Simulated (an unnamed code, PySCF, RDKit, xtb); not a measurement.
# C2H2LiP+: from the formula to a structure

Given the formula C2H2LiP+ (charge +1, odd number of electrons) and nothing else, which arrangement of the atoms is the most stable in the gas at 1000 K, and what are its properties?

Plan: many cheap relaxations first (GFN2-xTB), then density-functional screening, relaxation at B3LYP-D3(BJ)/6-311G**, vibrations and a final energy. The numbers are computed, not measured.

6 further runs of the same task are left out: 6 set aside as unsound or not needed.

## Step 1: Drawing up candidates

A program enumerates the bonding patterns with one Lewis structure each (two rings at most, one unusual centre or charged pair), with their diastereomers. O–O, O–halogen and N–halogen bonds and N–N–N chains are not drawn. That gives 49 candidates.

c036 [Li][C]([CH2+])=[P]; c121 [Li][C]#[P+][CH2]; c173 [Li]/[C+]=C\[PH]; c178 [Li][P+]#C[CH2]; c193 [Li][CH]C#[PH+]; c223 [Li-]1[C]2[PH2+][C+]12; c274 [Li][P@](#[C])[CH2+]; c280 [Li][C]1=[P@@H+][CH]1; c331 [Li][C]1=[P@H+][CH]1; c350 [Li][C@H]1[C]=[P@@H+]1; c368 [Li][P@@+]1=[C]C1; c390 [Li][P@@H+]=C=[CH]; c398 [Li][CH][P@@H]#[C+]; c411 [Li][CH2][P+]#[C]; c452 [Li][P]C=[CH+]; c481 [Li][C](=[CH+])[PH]; c483 [Li][PH+]1[C]=C1; c486 [Li]/[C+]=C/[PH]; c503 [Li][C]=[P@H]=[CH+]; c504 [Li][P](=[CH])=[CH+]; c508 [Li][C]=[P@@H]=[CH+]; c531 [Li][C@H]1[C]=[P@H+]1; c544 [Li][P@+]1=[C]C1; c590 [C+]#[P+][Li-][CH2]; c597 [Li][P@H+]=C=[CH]; c640 [Li][P@H2+]C#[C]; c646 [Li][CH+]C=[P]; c648 [Li-]1[CH][C+]=[P@@H+]1; c662 [Li][P@+]1=C[CH]1; c665 [Li-]1[CH][C+]=[P@H+]1; c669 [Li][P@@+]1=C[CH]1; c706 [Li][C@@H]1[CH+][P]1; c715 [Li-]1[C]=[C+][P@H2+]1; c725 [CH+]=[P@+]1[Li-][CH]1; c726 [Li][CH]=[P+]=[CH]; c727 [CH2+][P@@+]1=[C][Li-]1; c761 [Li][CH][P@H]#[C+]; c766 [CH+]=[P@@+]1[Li-][CH]1; c791 [Li-]1[C]2[CH+][P@H+]12; c805 [Li][C@@H]1[C]=[P@H+]1; and 9 more.

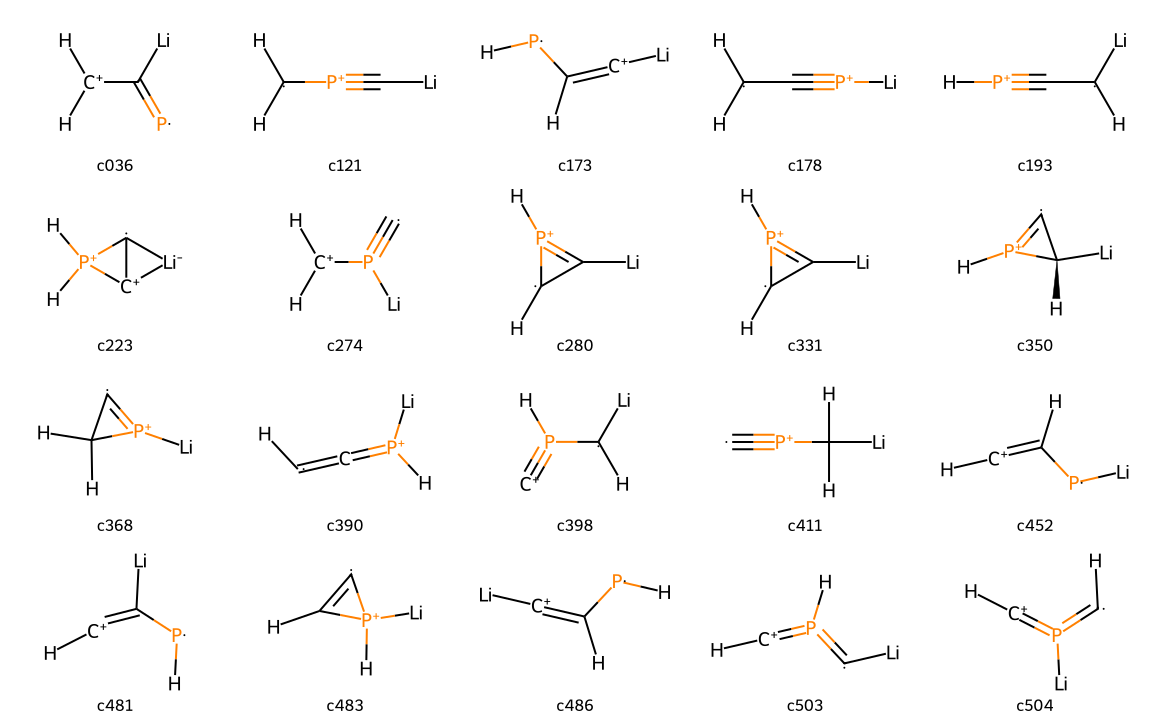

Structural formulas of the candidates (the first 20).

Candidates are built by distance geometry, with a force field where one applies, in up to four conformers (letters a to d). 10 starts with atoms placed at random are added, to find patterns that the rules miss.

## Step 2: Cheap relaxation of all starts

All 109 starts are relaxed the same way. One of them, c972b (enumerated, embedded by distance geometry and UFF), in full:

File start.xyz:

```xyz
6
c972b
C     -1.934359     0.535266     2.043509
C     -0.509177     0.548701     2.296991
Li    -3.594711     0.848597     3.361858
P     -1.293357     0.433074     0.799445
H     -1.230586    -0.767256     0.236206
H     -1.141425     1.618724     0.292671
```

Launch:

```
xtb start.xyz --gfn 2 --opt --chrg 1 --uhf 1
```

Output (excerpt; [...] marks lines left out):

```text
* xtb version 6.7.1
[...]
          :  # basis functions                  24          :
[...]
          :  # electrons                        15          :
[...]
          :  Hamiltonian                  GFN2-xTB          :
[...]
          :  net charge                          1          :
          :  unpaired electrons                  1          :
[...]
   *** convergence criteria satisfied after 14 iterations ***
[...]
   *** GEOMETRY OPTIMIZATION CONVERGED AFTER 31 ITERATIONS ***
[...]
   *** convergence criteria satisfied after 3 iterations ***
[...]
         ::                     SUMMARY                     ::
         :::::::::::::::::::::::::::::::::::::::::::::::::::::
         :: total energy              -7.540666189705 Eh    ::
         :: gradient norm              0.000639867094 Eh/a0 ::
         :: HOMO-LUMO gap              4.147624893696 eV    ::
         ::.................................................::
         :: SCC energy                -7.683253117436 Eh    ::
         :: -> isotropic ES            0.107867020645 Eh    ::
         :: -> anisotropic ES         -0.012991561154 Eh    ::
         :: -> anisotropic XC          0.005588155918 Eh    ::
         :: -> dispersion             -0.002631114074 Eh    ::
         :: repulsion energy           0.142586927731 Eh    ::
         :: add. restraining           0.000000000000 Eh    ::
         :: total charge               1.000000000001 e     ::
         :::::::::::::::::::::::::::::::::::::::::::::::::::::
[...]
         8        1.0000           -0.5402570             -14.7011 (HOMO)
         9                         -0.3878346             -10.5535 (LUMO)
[...]
          | TOTAL ENERGY               -7.540666189705 Eh   |
          | GRADIENT NORM               0.000639867094 Eh/α |
          | HOMO-LUMO GAP               4.147624893696 eV   |
           -------------------------------------------------
[...]
```

## Step 3: The minima found

107 of the 109 relaxations converged; 88 ended on a minimum already found. 19 distinct structures remain:

| label | start | SMILES after | spin | energy (kcal/mol) | note |
| --- | --- | --- | --- | --- | --- |
| c178a | drawn | [Li][P+]#C[CH2] | doublet | 0.0 |  |
| c036b | drawn | [CH2][C]1[Li][P]1 ‡ | doublet | 1.1 | bonds changed |
| c983b | drawn | [P][C]1[Li][CH2]1 ‡ | doublet | 3.1 | bonds changed |
| c390a | drawn and random | [Li][PH][C][CH] ‡ | doublet | 6.7 |  |
| c646c | drawn and random | [Li][P]1[CH][CH]1 ‡ | doublet | 10.4 | bonds changed |
| c193b | drawn | [Li][CH][C][PH] ‡ | doublet | 11.2 |  |
| c443 | random | [PH][C]1[Li][CH]1 ‡ | doublet | 11.3 |  |
| c590b | drawn and random | [Li][C+]1C[P]1 | doublet | 24.7 | bonds changed |
| c926a | drawn | [Li][C+]1C[P]1 | doublet | 26.1 |  |
| c646b | drawn | [Li][C@@H]1[CH+][P]1 | doublet | 26.7 | bonds changed |
| c078 | random and drawn | [Li][C]1[CH][PH]1 ‡ | doublet | 29.9 |  |
| c640a | drawn | [Li][C][C][PH2] ‡ | doublet | 30.1 | bonds changed |
| c331b | drawn | [Li][C]1[CH][PH]1 ‡ | doublet | 30.3 |  |
| c849b | drawn and random | [Li][C]1[CH][PH]1 ‡ | doublet | 30.3 | bonds changed |
| c173a | drawn | [Li]/[C+]=C\[PH] | doublet | 33.8 |  |
| c990a | drawn | [Li][C]#[P+][CH2] | doublet | 63.7 | bonds changed |
| c766b | drawn | [Li][CH]=[P+]=[CH] | doublet | 71.9 | bonds changed |
| c809 | random | [H][H].[Li][C]1[C][P]1 ‡ | doublet | 78.8 | loosely bound |
| c411a | drawn | [Li][CH2][P+]#[C] | doublet | 91.6 |  |

‡ marks the bonded skeleton alone, with all bonds drawn single: no Lewis structure was assigned that passes a check against the bond lengths.

GFN2-xTB has no spin polarisation, so it can't rank spin states and is rough for open shells.

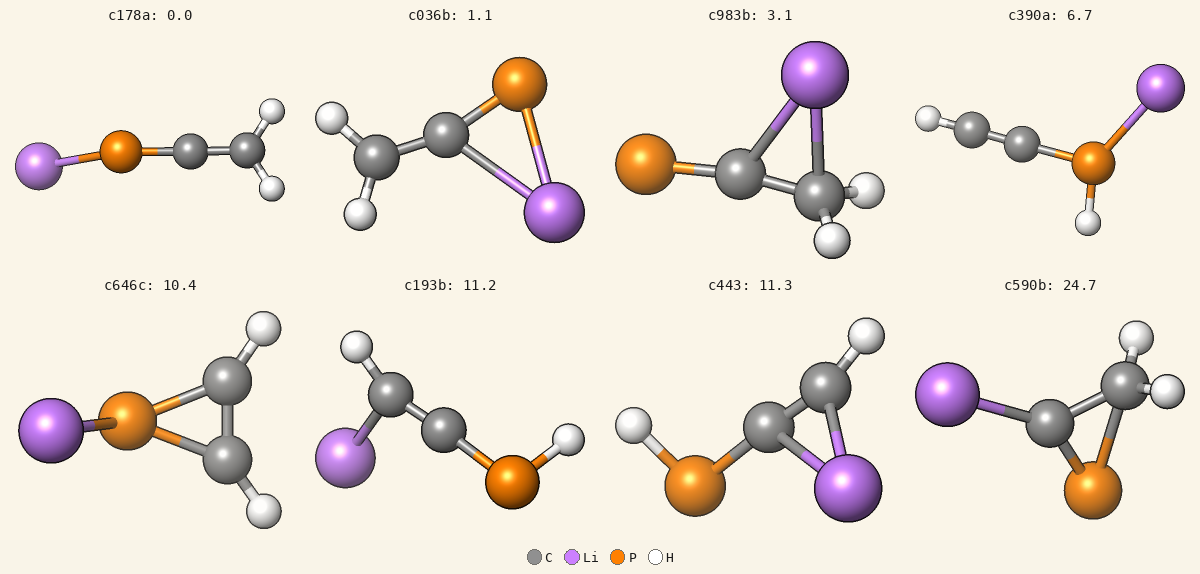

The 8 lowest minima that did not fall apart, with their GFN2-xTB energies in kcal/mol.

## Step 4: Screening with a density functional

A choice of the minima (the low ones first, few conformers of a pattern, up to a cap) and the lowest that fell apart get a single point at r2SCAN-D4/def2-SVP on the tight-binding geometry, and one at HF/STO-3G for comparison. The first, c178a:

File input.yaml:

```yaml
crystal:
  periodic: [false, false, false]
  atoms:
    - {symbol: C, position_ang: [-1.548752, 0.579645, 1.652434]}
    - {symbol: C, position_ang: [-0.793566, -0.451946, 1.948780]}
    - {symbol: Li, position_ang: [-4.166602, 2.796773, -0.016869]}
    - {symbol: P, position_ang: [-2.414966, 1.902460, 1.389464]}
    - {symbol: H, position_ang: [-1.099252, -1.194484, 2.671878]}
    - {symbol: H, position_ang: [0.162643, -0.616085, 1.473664]}
basis:
  gaussian: {orbitals: def2-SVP}
total_charge: 1
magnetization: {spin_polarized: true, initial_magnetization: 1}
hamiltonian: {xc: {name: r2SCAN}, dispersion: d4}
scf: {lower_state_search: off}
```

Launch:

```
dft run input.yaml --threads 2 --pin off --max-ram 4350MiB --events-out events.jsonl --progress --plain --runs-dir runs
```

Output (excerpt; [...] marks lines left out):

```text
Warning: RAYON_NUM_THREADS=2 ignored (pool sized by the plan → 2); use --threads N
Functional definition: r2SCAN
  name "r2SCAN"
[...]
775 factors; their error is unknown
[...]
mean field -11585.23749259 eV, -425.7496250966 hartree, gradient 5.5e-6 eV, S^2 0.798787; 0 other end points of the search recorded, 0 dependent functions left out
reference -11585.23750954 eV, -425.7496257194 hartree; 16, 15 occupied and 49, 50 virtual orbitals, 775 factors
Total energy: -11585.25958573 eV, -425.7504370047 hartree
Checks for a lower state left out: stability, starts, cluster_reference, orbital_swaps, neighbouring_geometries, increment
```

Run time: 1.7 s. Hardware: 2 threads of Arm Neoverse V2, shared host.

Relative energies in kcal/mol, each column from its lowest structure that stays in one piece:

| label | SMILES | spin | GFN2-xTB | HF/STO-3G | r2SCAN-D4/def2-SVP |
| --- | --- | --- | --- | --- | --- |
| c036b | [CH2][C]1[Li][P]1 ‡ | doublet | 1.1 | 0.0 | 0.0 |
| c178a | [Li][P+]#C[CH2] | doublet | 0.0 | 3.8 | 0.4 |
| c983b | [P][C]1[Li][CH2]1 ‡ | doublet | 3.1 | 13.4 | 1.1 |
| c646c | [Li][P]1[CH][CH]1 ‡ | doublet | 10.4 | 27.6 | 7.7 |
| c390a | [Li][PH][C][CH] ‡ | doublet | 6.7 | 16.4 | 13.4 |
| c443 | [PH][C]1[Li][CH]1 ‡ | doublet | 11.3 | 27.4 | 14.9 |
| c193b | [Li][CH][C][PH] ‡ | doublet | 11.2 | 32.3 | 17.1 |
| c590b | [Li][C+]1C[P]1 | doublet | 24.7 | 51.6 | 29.8 |
| c646b | [Li][C@@H]1[CH+][P]1 | doublet | 26.7 | 54.3 | 30.7 |
| c078 | [Li][C]1[CH][PH]1 ‡ | doublet | 29.9 | 60.0 | 36.0 |
| c926a | [Li][C+]1C[P]1 | doublet | 26.1 | 50.9 | 40.2 |

‡ marks the bonded skeleton alone, with all bonds drawn single: no Lewis structure was assigned that passes a check against the bond lengths.

## Step 5: A second chance for lost patterns

Some ordinary bonding patterns rearranged or fell apart under GFN2-xTB. Their starts are relaxed at r2SCAN-D4/def2-SVP instead (label ending in r). The first, c483ar:

File input.yaml:

```yaml
basis:
  gaussian:
    orbitals: def2-SVP
crystal:
  periodic: [false, false, false]
  atoms:
    - {symbol: C, position_ang: [-1.088203, 0.642642, -0.086798]}
    - {symbol: C, position_ang: [-0.998747, -0.715178, 0.467237]}
    - {symbol: Li, position_ang: [-4.103638, -0.918564, -0.423106]}
    - {symbol: P, position_ang: [-1.866793, -0.540975, -0.975657]}
    - {symbol: H, position_ang: [-1.121537, -1.114531, -1.983674]}
    - {symbol: H, position_ang: [-0.589655, -1.309186, 1.232829]}
total_charge: 1
magnetization:
  spin_polarized: true
  initial_magnetization: 1
hamiltonian:
  xc: {name: r2SCAN}
  dispersion: d4
relax:
  f_tol: 0.01
```

Launch:

```
dft run input.yaml --threads 2 --pin off --max-ram 4350MiB --events-out events.jsonl --progress --plain --runs-dir runs
```

Output (excerpt; [...] marks lines left out):

```text
Warning: RAYON_NUM_THREADS=2 ignored (pool sized by the plan → 2); use --threads N
[...]
[... 2 set-up lines as earlier in the session ...]
[...]
775 factors; their error is unknown
[...]
mean field -11581.75475457 eV, -425.6216368353 hartree, gradient 5.4e-5 eV, S^2 0.863121; 5 other end points of the search recorded, 0 dependent functions left out
[...]
reference -11581.75477269 eV, -425.6216375011 hartree; 16, 15 occupied and 49, 50 virtual orbitals, 775 factors
[...]
Atom 1 at    -0.768683    -0.573016     0.588531 Å, force     0.001302     0.002537    -0.001255 eV/Å
Atom 2 at    -4.482214    -0.871481    -0.689284 Å, force    -0.007809    -0.000781     0.000759 eV/Å
Atom 3 at    -1.988298    -0.713798    -0.920136 Å, force     0.009262     0.005979    -0.001780 eV/Å
Atom 4 at    -1.170626    -1.057343    -2.036903 Å, force    -0.000931     0.000897     0.001249 eV/Å
Atom 5 at    -0.319210    -1.269139     1.294576 Å, force     0.002005    -0.002394     0.004955 eV/Å
Dipole moment:    -1.878442    -0.547768    -0.071867 e Å
```

Wall time 31 s (2 threads of Arm Neoverse V2, shared host).

Energies at r2SCAN-D4/def2-SVP after that relaxation, from the lowest structure of the screen (which was not relaxed at this level):

| label | SMILES | spin | energy (kcal/mol) |
| --- | --- | --- | --- |
| c483ar | [Li][PH+]1[C]=C1 | doublet | 42.3 |

## Step 6: Relaxing the best candidates

6 candidates are relaxed at B3LYP-D3(BJ)/6-311G** (chosen among the lowest in one piece). The first, c036b:

File input.yaml:

```yaml
crystal:
  periodic: [false, false, false]
  atoms:
    - {symbol: C, position_ang: [-1.691960, 0.086872, 1.475325]}
    - {symbol: C, position_ang: [-1.428025, 1.224308, 0.864115]}
    - {symbol: Li, position_ang: [-2.607504, -0.111614, 3.717454]}
    - {symbol: P, position_ang: [-1.838987, -1.489038, 1.822559]}
    - {symbol: H, position_ang: [-1.656754, 2.199689, 1.270141]}
    - {symbol: H, position_ang: [-0.953560, 1.220102, -0.109165]}
basis:
  gaussian:
    orbitals: 6-311G_st__st_-spherical.json
total_charge: 1
magnetization:
  spin_polarized: true
  initial_magnetization: 1
hamiltonian:
  xc: {name: B3LYP}
  dispersion: d3bj
relax:
  f_tol: 0.003
```

The basis set 6-311G** is read from a file made from the Basis Set Exchange's data (not shown).

Launch:

```
dft run input.yaml --threads 2 --pin off --max-ram 4350MiB --events-out events.jsonl --progress --plain --runs-dir runs
```

Output (excerpt; [...] marks lines left out):

```text
Warning: RAYON_NUM_THREADS=2 ignored (pool sized by the plan → 2); use --threads N
[...]
Functional definition: B3LYP
  name "B3LYP"
[...]
792 factors; their error is unknown
[...]
mean field -11593.34323396 eV, -426.0475055978 hartree, gradient 6.3e-5 eV, S^2 0.776039; 0 other end points of the search recorded, 0 dependent functions left out
[...]
reference -11593.34354351 eV, -426.0475169735 hartree; 16, 15 occupied and 76, 77 virtual orbitals, 792 factors
[...]
Atom 1 at    -1.529997     1.178664     0.967639 Å, force     0.000406    -0.001116     0.000297 eV/Å
Atom 2 at    -1.745689     0.236530     3.509809 Å, force     0.000099     0.000045    -0.000170 eV/Å
Atom 3 at    -2.251259    -1.593634     1.662931 Å, force     0.000311     0.000243    -0.000191 eV/Å
Atom 4 at    -2.295698     1.932879     0.800645 Å, force    -0.000088    -0.000037    -0.000086 eV/Å
Atom 5 at    -0.496653     1.458344     0.775267 Å, force     0.000028     0.000279     0.000008 eV/Å
Dipole moment:     0.204721     0.716509     1.258418 e Å
```

Run time: 51 s. Hardware: 2 threads of Arm Neoverse V2, shared host.

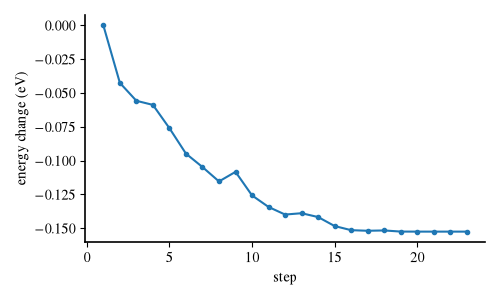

Energy along the run, all evaluated steps.

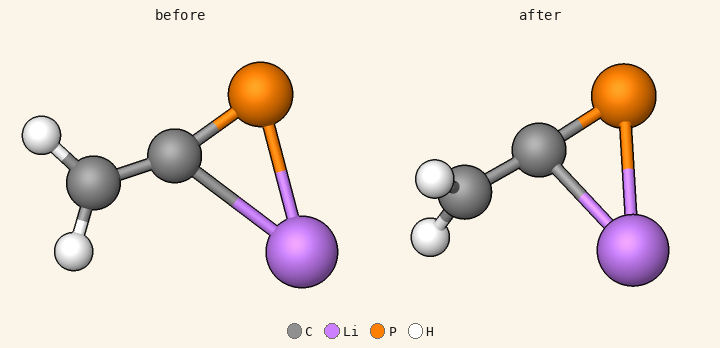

Before and after, at one scale.

After the run. Bond lengths: C1–C2 1.351 Å, C1–Li3 2.212 Å, C1–P4 1.598 Å, C2–H5 1.088 Å, C2–H6 1.088 Å. Angles: C2–C1–Li3 96.5°, C2–C1–P4 176.9°, Li3–C1–P4 86.5°, C1–C2–H5 121.1°, C1–C2–H6 121.1°, H5–C2–H6 117.6°.

## Step 7: Ranking at B3LYP-D3(BJ)/6-311G**

| label | spin | r2SCAN-D4/def2-SVP (kcal/mol) | B3LYP-D3(BJ)/6-311G**, relaxed (kcal/mol) | time | note |
| --- | --- | --- | --- | --- | --- |
| c036b | doublet | 0.0 | 0.0 | 51 s |  |
| c178a | doublet | 0.4 | 0.0 | 55 s | same minimum as c036b |
| c983b | doublet | 1.1 | 0.0 | 28 s | same minimum as c036b |
| c646c | doublet | 7.7 | 13.2 | 12 s |  |
| c443 | doublet | 14.9 | 14.1 | 32 s | rearranged to [CH]1[Li]2[PH][C]12 ‡ |
| c390a | doublet | 13.4 | 15.3 | 19 s |  |

‡ marks the bonded skeleton alone, with all bonds drawn single: no Lewis structure was assigned that passes a check against the bond lengths.

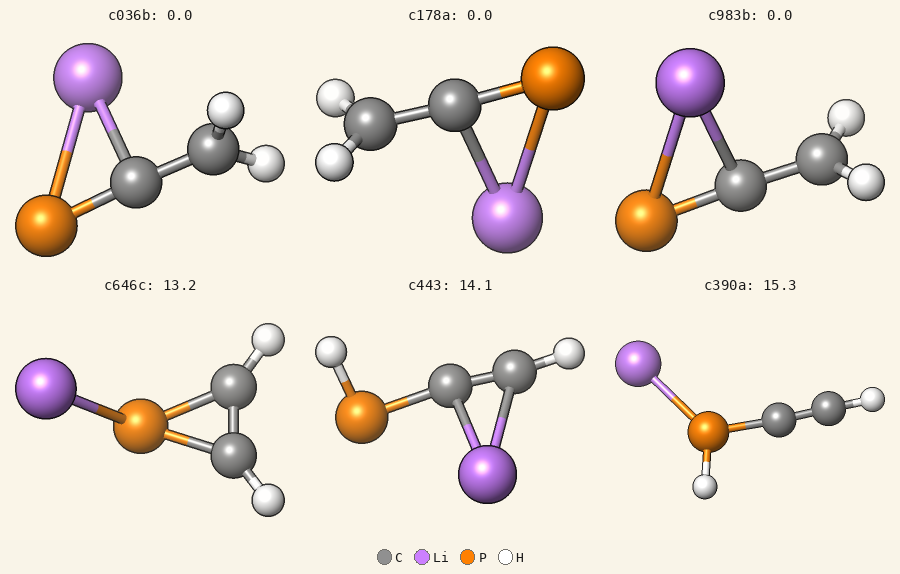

The relaxed structures, with energies at B3LYP-D3(BJ)/6-311G** in kcal/mol.

## Step 8: Harmonic analysis of the finalists

The lowest few in one piece go on as finalists (c390a drops out). Harmonic vibrations at B3LYP-D3(BJ)/6-311G** test each finalist and give the zero-point energy and the thermal terms. The first, c036b:

File input.yaml:

```yaml
crystal:
  periodic: [false, false, false]
  atoms:
    - {symbol: C, position_ang: [-1.857494, -0.082465, 1.324138]}
    - {symbol: C, position_ang: [-1.529997, 1.178664, 0.967639]}
    - {symbol: Li, position_ang: [-1.745689, 0.236530, 3.509809]}
    - {symbol: P, position_ang: [-2.251259, -1.593634, 1.662931]}
    - {symbol: H, position_ang: [-2.295698, 1.932879, 0.800645]}
    - {symbol: H, position_ang: [-0.496653, 1.458344, 0.775267]}
basis:
  gaussian: {orbitals: 6-311G_st__st_-spherical.json}
total_charge: 1
magnetization: {spin_polarized: true, initial_magnetization: 1}
hamiltonian: {xc: {name: B3LYP}, dispersion: d3bj}
scf: {lower_state_search: off}
phonons: {}
```

The basis set 6-311G** is read from a file made from the Basis Set Exchange's data (not shown).

Launch:

```
dft run input.yaml --threads 2 --pin off --max-ram 4350MiB --events-out events.jsonl --progress --plain --runs-dir runs
```

Output (excerpt; [...] marks lines left out):

```text
Warning: RAYON_NUM_THREADS=2 ignored (pool sized by the plan → 2); use --threads N
[... 2 set-up lines as earlier in the session ...]
[...]
792 factors; their error is unknown
[...]
mean field -11593.49109469 eV, -426.0529393795 hartree, gradient 9.5e-6 eV, S^2 0.774189; 0 other end points of the search recorded, 0 dependent functions left out
[...]
reference -11593.49136707 eV, -426.0529493892 hartree; 16, 15 occupied and 76, 77 virtual orbitals, 792 factors
[...]
Atom 4 at    -2.295698     1.932879     0.800645 Å, force    -0.000105    -0.000029    -0.000070 eV/Å
Atom 5 at    -0.496653     1.458344     0.775267 Å, force     0.000015     0.000268     0.000032 eV/Å
Dipole moment:     0.204720     0.716507     1.258416 e Å
Vibrations: 120.86 143.48 292.78 325.99 426.80 820.04 899.81 994.49 1419.18 1538.43 3102.37 3192.93 cm⁻¹, zero-point energy 0.823079 eV
Checks for a lower state left out: stability, starts, cluster_reference, orbital_swaps, neighbouring_geometries, increment
```

Wall time 39 s (2 threads of Arm Neoverse V2, shared host).

## Step 9: Zero-point energy and free-energy terms

At 1000 K and 1 atm, ideal gas, rigid rotor and harmonic oscillator:

| label | SMILES | spin | point group | lowest mode (cm⁻¹) | zero-point (kcal/mol) | G − E (kcal/mol) |
| --- | --- | --- | --- | --- | --- | --- |
| c036b | [CH2][C]1[Li][P]1 ‡ | doublet | Cs | 121 | 19.0 | -61.9 |
| c646c | [Li][P]1[CH][CH]1 ‡ | doublet | Cs | 106 | 19.4 | -60.4 |
| c443 | [CH]1[Li]2[PH][C]12 ‡ | doublet | C1 | 95 | 17.1 | -66.8 |

Chiral structures get −RT ln 2 for their mirror image.

‡ marks the bonded skeleton alone, with all bonds drawn single: no Lewis structure was assigned that passes a check against the bond lengths.

(Continued in part 2 of 2.)
